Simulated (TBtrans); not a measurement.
# Five atomic layers of InP(001), P-terminated, between Ag(100) leads: one junction, two ways to compute it

The conductance of five atomic layers of InP(001), P-terminated, between Ag(100) leads, counted for one cell of the surface net, at zero bias, for electrons of each energy, on one geometry (PBE, SIESTA), by DZP basis; SZP basis. SZ, SZP and DZP are atomic-orbital bases of growing size. To fit on one net, parts of the stack are strained in the plane by up to 1.5 %. Spin–orbit coupling is left out. Both spins are treated alike.

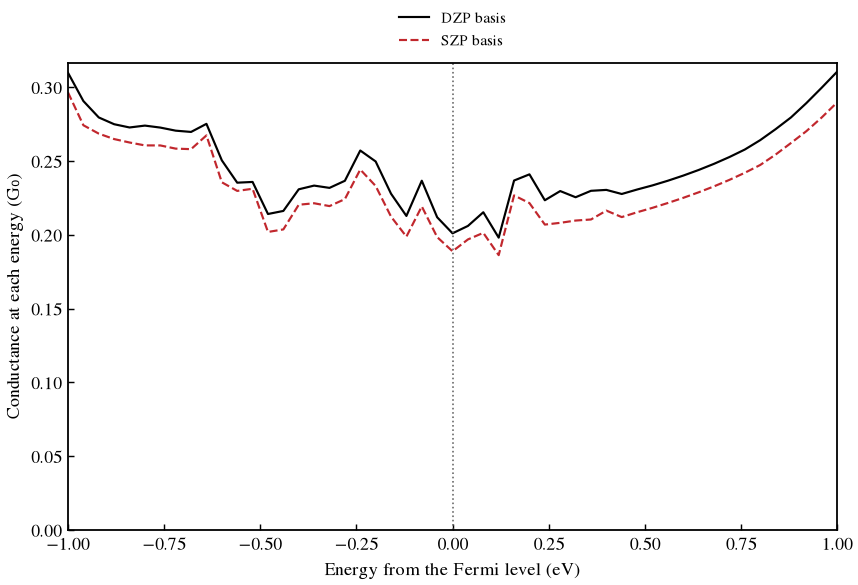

| run | conductance at the Fermi level (G₀ = 2e²/h) |
| --- | --- |
| DZP basis | 0.201 |
| SZP basis | 0.189 |

At the Fermi level the conductances lie within 7 % of each other. Over the whole window the curves differ from the first one by 0.01 (root mean square). The largest difference from the first one anywhere in the window is 0.022 G₀. PBE makes the gap of a semiconductor too small, which as a rule lets too much through.

Wall times in the study that this comes from, which may hold more runs than are used here (TBtrans, transmission, PBE, In2Ag26P3, 31 atoms, k-mesh 6×6×2, transverse mesh 12×12), all on 4 MPI ranks of Arm Neoverse V1, shared host:

| basis | wall time |
| --- | --- |
| DZP | 6.2 min |
| SZP | 2.1 min |

Each time is that of one step. Some steps read the files of earlier runs, which need not all be listed here.
